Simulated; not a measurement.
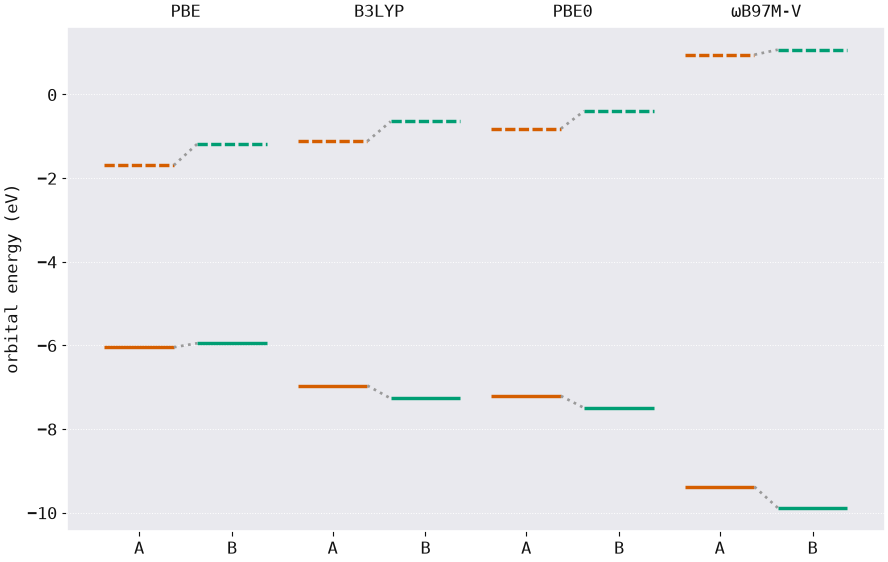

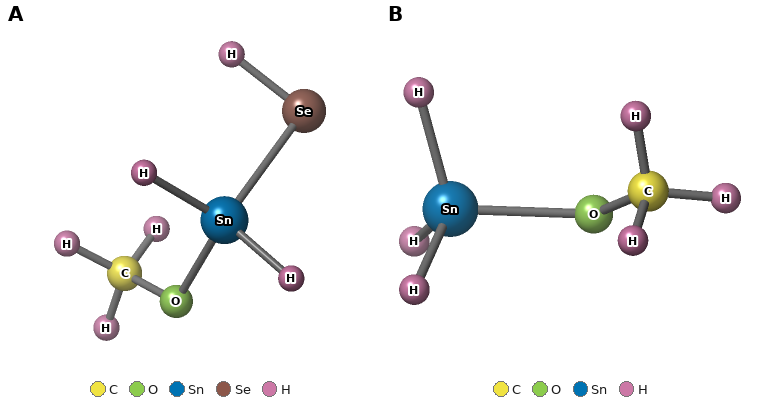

One change: A, CH₆OSeSn (SMILES C[O][SnH2][SeH]), becomes B, CH₆OSn (SMILES C[O][SnH3]). SeH on Sn is replaced by H. HOMO (solid) and LUMO (dashed) computed in def2-TZVPP at PBE0-D4/def2-TZVP geometries, both minima by their frequencies, gas phase. Empty levels above zero depend strongly on the basis.

What does the change do to HOMO and LUMO?

PBE: the HOMO rises by 0.09 eV, the LUMO rises by 0.51 eV, and the separation goes from 4.35 to 4.76 eV. B3LYP: the HOMO falls by 0.31 eV, the LUMO rises by 0.47 eV, and the separation goes from 5.84 to 6.62 eV. PBE0: the HOMO falls by 0.29 eV, the LUMO rises by 0.42 eV, and the separation goes from 6.39 to 7.10 eV. ωB97M-V: the HOMO falls by 0.50 eV, the LUMO rises by 0.12 eV, and the separation goes from 10.33 to 10.95 eV.

Do the functionals agree on the effect?

Not on every direction; the HOMO shift lies between −0.50 and 0.09 eV and the LUMO shift between 0.12 and 0.51 eV, while the separations themselves differ by up to 6.2 eV between functionals.

Caveats: core potentials past krypton; spin-orbit coupling is left out, and with Sn it can shift these values; one conformer of each flexible molecule.
